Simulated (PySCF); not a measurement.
**MgH2 (SMILES [H][Mg][H]): MP2/ccECP-cc-pVDZ (core potential)**

Aim: the vertical ionisation energy of MgH2 at MP2/ccECP-cc-pVDZ (core potential), from 2 runs. The job is set up through a Python script.

The calculation is run with PySCF 2.14.0.

6 further runs of the same task are left out: 6 set aside as unsound or not needed.

## (1) The molecule

MgH2 has 3 atoms, charge 0, and is taken as a singlet. As SMILES, `[H][Mg][H]`. The shape comes from GFN2-xTB, which is rough for such elements, and wasn't checked as a minimum.

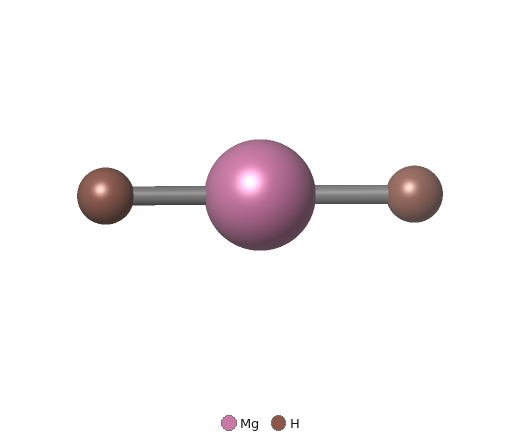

The structure, seen from a chosen angle (magnesium pink, hydrogen brown).

## (2) A single-point energy at MP2/ccECP-cc-pVDZ (core potential)

Input file geometry.xyz:

```xyz
3
H2Mg
Mg     0.000850     0.000480     0.000960
H     -0.017730    -0.021700     1.630720
H      0.016880     0.021220    -1.631680
```

Input file job.py:

```python
from pyscf import gto, scf, mp

mol = gto.Mole()
mol.atom = 'geometry.xyz'
mol.max_memory = 1860
mol.charge = 0
mol.basis = 'ccecp-cc-pvdz'
mol.verbose = 3
mol.ecp = 'ccecp'
mol.build()

calc0 = scf.RHF(mol)
calc0.conv_tol = 1e-10
calc0.kernel()
if not calc0.converged:
    calc0 = calc0.newton().run(calc0.mo_coeff, calc0.mo_occ)

pt = mp.MP2(calc0).run()
e_final = pt.e_tot
print('Final energy', e_final)
```

Launch:

```bash
$ OMP_NUM_THREADS=1 python job.py
```

Log:

```text
converged SCF energy = -1.90677320748317
E(RMP2) = -1.95276207202168  E_corr = -0.0459888645385055
E(SCS-RMP2) = -1.96144810385432  E_corr = -0.0546748963711482
Final energy -1.952762072021678
```

Wall time 0.89 s (1 thread of Arm Neoverse V1, shared host); peak memory 0.12 GiB.

## (3) The doublet cation, same level

Input file mol.xyz:

```xyz
3

Mg     0.000850     0.000480     0.000960
H     -0.017730    -0.021700     1.630720
H      0.016880     0.021220    -1.631680
```

Input file calc.py:

```python
from pyscf import gto, scf, mp

molecule = gto.M(
    atom='mol.xyz',
    ecp={'Mg': 'ccecp', 'H': 'ccecp'},
    charge=1,
    basis='ccecp-cc-pvdz',
    verbose=3,
    max_memory=1860,
    spin=1,
)

mf = scf.UHF(molecule)
mf.conv_tol = 1e-10
mf.kernel()
if not mf.converged:
    mf = mf.newton().run(mf.mo_coeff, mf.mo_occ)

pt = mp.MP2(mf).run()
e_final = pt.e_tot
print(f'total energy: {e_final:.8f} hartree')
```

Launch:

```bash
$ OMP_NUM_THREADS=1 python calc.py
```

Log:

```text
converged SCF energy = -1.56705543990061  <S^2> = 0.91044088  2S+1 = 2.1544752
E(UMP2) = -1.58943710785509  E_corr = -0.0223816679544729
E(SCS-UMP2) = -1.59383264652716  E_corr = -0.0267772066265475
total energy: -1.58943711 hartree
```

It took 0.89 s on 1 thread of Arm Neoverse V1, shared host; peak memory 0.12 GiB.

## (4) Results

Level: MP2/ccECP-cc-pVDZ (core potential).

```
                                                                  quantity        value
                                                singlet MgH2: total energy  -1.95276 Eh
                        singlet MgH2: dipole moment (Hartree–Fock density)       0.01 D
                         singlet MgH2: HOMO energy (Hartree–Fock orbitals)    -10.19 eV
                         singlet MgH2: LUMO energy (Hartree–Fock orbitals)      0.79 eV
                       singlet MgH2: HOMO–LUMO gap (Hartree–Fock orbitals)     10.98 eV
                                          singlet MgH2: correlation energy    -46.0 mEh
                                              doublet cation: total energy  -1.58944 Eh
doublet cation: HOMO energy (Hartree–Fock orbitals) (highest over α and β)    -15.98 eV
 doublet cation: LUMO energy (Hartree–Fock orbitals) (lowest over α and β)     -8.47 eV
                                        doublet cation: correlation energy    -22.4 mEh
                         doublet cation: ⟨S²⟩ of the reference determinant        0.910
                        vertical ionisation energy (to the doublet cation)     9.887 eV
```

What this shows: The vertical ionisation energy comes to 9.89 eV (954 kJ/mol). Mulliken charges (singlet MgH2) of the mean-field density run from -0.14 on H3 to +0.29 on Mg1. ⟨S²⟩ (doublet cation) is 0.91 where a pure doublet has 0.75: the reference is spin-contaminated. Mulliken charges (doublet cation) of the mean-field density run from +0.13 on H2 to +0.73 on Mg1.
